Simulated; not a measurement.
# Electrostatic potential of 2H-MoSSe on Au(111)

A slab of 2H-MoSSe on Au(111) between vacuum on both sides (PBE-D3(BJ), 12 × 12 k-points in the plane). The curve is the electrostatic potential energy of an electron, averaged over planes parallel to the surface; zero is the Fermi level.

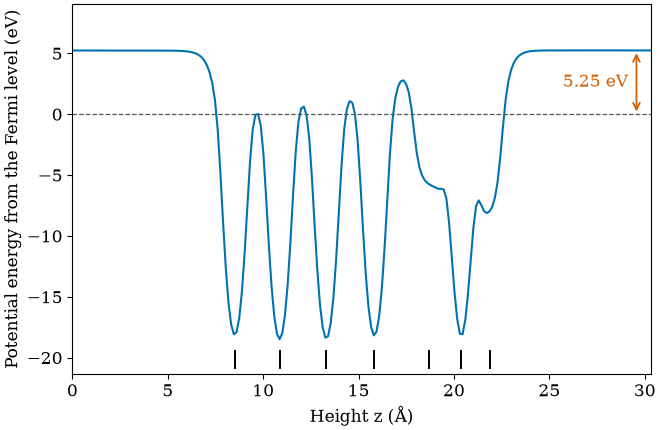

Away from the slab the potential is flat, and its height above the Fermi level is the work function: 5.25 eV on the upper face and 5.23 eV on the lower one. The ticks at the foot mark the seven atomic layers, 13.4 Å from the first to the last. Near the atoms the curve depends on how their cores are smoothed; only its flat parts count here. With so few layers the work function can still change by about a tenth of an eV as the slab grows.

Unless a measurement is named, the values are calculated.

Run time: 7.3 min on 4 threads of Arm Neoverse V1, shared host (SCF and DOS, PBE-D3(BJ), Mo3Au16Se3S3, 25 atoms, k-mesh 12×12×1, cutoff 420 eV).
